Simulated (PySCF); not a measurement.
# Core-level calculation, with input and output: C$_{3}$H$_{5}$BN$_{2}$

The run: core-level calculation of C$_{3}$H$_{5}$BN$_{2}$. Method and program: delta-SCF UKS SCAN, pcX-2 on the ionised atom, pcseg-1 elsewhere, non-relativistic (PySCF 2.14.0).

It belongs to a series of runs on one base structure; here: no relativity. Figures and captions count atoms from 1; the log counts them from 0 in places.

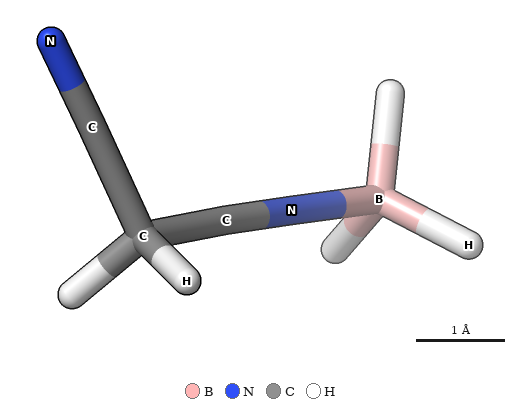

*The input geometry (stick view, seen at a tilt).*

Bond lengths as drawn: B–H 1.22 Å, B–N 1.53 Å, C–C 1.46 Å, C–H 1.10 Å and C–N 1.15 Å.

### The input
```
{"job": {"kind": "xps", "x2c": false}, "charge": 0, "multiplicity": 1}
B      2.386344    -0.129988     0.168160
N      0.866874    -0.171578     0.041878
C     -0.278601    -0.212342    -0.051388
C     -1.729066    -0.305111    -0.157504
C     -2.354013     0.944159    -0.588146
N     -2.867825     1.921322    -0.927437
H      2.627542    -0.468499     1.318298
H      2.805130    -0.920960    -0.665206
H      2.704350     1.026430    -0.066845
H     -2.140084    -0.602349     0.822783
H     -1.984084    -1.107886    -0.870778
```

The first line tells a small driver script what to run in PySCF; the rest is the geometry in Å.

Command:
```bash
OMP_NUM_THREADS=1 python <driver script> task.json out
```

### The program's output
```
ground state, core basis on atom 0 (B), 140 functions
  cycle   1  E = -251.32418292  |g| = 6.24e-01
  cycle   2  E = -250.41058732  |g| = 1.92e+00
  cycle   3  E = -251.43697612  |g| = 1.54e-01
  cycle   4  E = -251.44297975  |g| = 5.91e-02
  cycle   5  E = -251.44333581  |g| = 5.14e-02
  cycle   6  E = -251.44393958  |g| = 7.55e-03
  cycle   7  E = -251.44395008  |g| = 2.12e-03
  cycle   8  E = -251.44395227  |g| = 4.39e-04
  E(ground) = -251.45577211 Eh
hole in B 1s of atom 0
  cycle   1  E = -243.89028911  |g| = 1.17e+00
  cycle   2  E = -243.41365370  |g| = 1.38e+00
[... 9 cycles left out ...]
  E(ion) = -244.31605125 Eh   <S^2> = 0.7672   hole on atom = 1.000   binding energy = 194.282 eV
ground state, core basis on atom 1 (N), 140 functions
[... 7 cycles left out ...]
  E(ground) = -251.47633971 Eh
hole in N 1s of atom 1
[... 16 cycles left out ...]
  E(ion) = -236.50462282 Eh   <S^2> = 0.8421   hole on atom = 1.000   binding energy = 407.401 eV
ground state, core basis on atom 2 (C), 140 functions
[... 7 cycles left out ...]
  E(ground) = -251.46983589 Eh
hole in C 1s of atom 2
[... 13 cycles left out ...]
  E(ion) = -240.68593449 Eh   <S^2> = 0.8407   hole on atom = 1.000   binding energy = 293.445 eV
ground state, core basis on atom 3 (C), 140 functions
[... 6 cycles left out ...]
  E(ground) = -251.46441721 Eh
hole in C 1s of atom 3
[... 14 cycles left out ...]
  E(ion) = -240.63196356 Eh   <S^2> = 0.7741   hole on atom = 1.000   binding energy = 294.766 eV
ground state, core basis on atom 4 (C), 140 functions
[... 6 cycles left out ...]
  E(ground) = -251.47019578 Eh
hole in C 1s of atom 4
[... 15 cycles left out ...]
  E(ion) = -240.68554738 Eh   <S^2> = 0.8425   hole on atom = 1.000   binding energy = 293.465 eV
ground state, core basis on atom 5 (N), 140 functions
[... 6 cycles left out ...]
  E(ground) = -251.47506705 Eh
hole in N 1s of atom 5
[... 6 cycles left out ...]
  cycle   7  E = -236.53429643  |g| = 9.22e-02
  cycle   8  E = -236.52912553  |g| = 9.33e-02
  cycle   9  E = -236.53875272  |g| = 1.28e-02
  cycle  10  E = -236.53891397  |g| = 8.58e-03
  cycle  11  E = -236.53898168  |g| = 5.18e-03
  cycle  12  E = -236.53902339  |g| = 2.57e-03
  cycle  13  E = -236.53903497  |g| = 1.05e-03
  cycle  14  E = -236.53903600  |g| = 5.86e-04
  cycle  15  E = -236.53903651  |g| = 6.00e-04
  cycle  16  E = -236.53903752  |g| = 2.94e-04
  E(ion) = -236.54841753 Eh   <S^2> = 0.8252   hole on atom = 1.000   binding energy = 406.175 eV
```

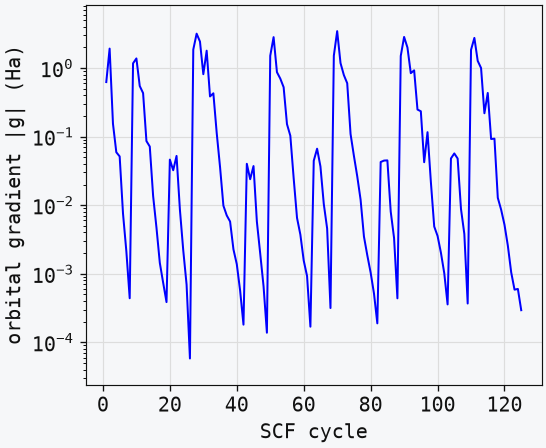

*Convergence of the self-consistent field: orbital gradient |g| against the SCF cycle.*

All cycles printed in the log are drawn one after another.

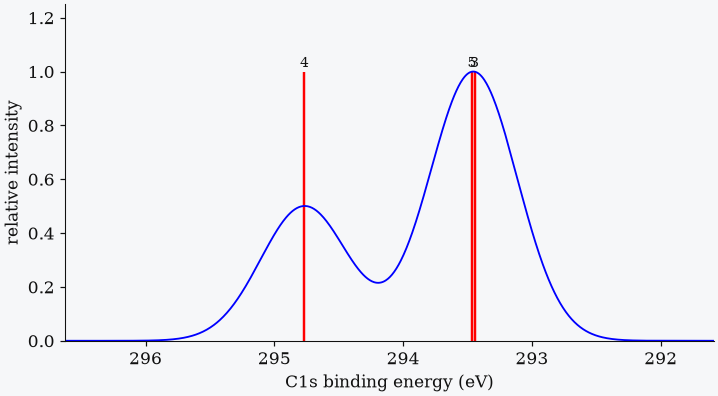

*C1s binding energies by ΔSCF of the atoms computed, labelled by atom number, with a Gaussian envelope of 0.8 eV full width.*

They run from 293.44 eV (atom 3) to 294.77 eV (atom 4).

### Results in brief

```json
{"quantity": "outcome", "value": "converged"}
{"quantity": "hardware", "value": "1 CPU thread, shared host"}
{"quantity": "wall time", "value": "62 s"}
{"quantity": "peak memory", "value": "0.51 GiB"}
```

Hardware used: one thread of Arm Neoverse N1. The machine was shared with other jobs.
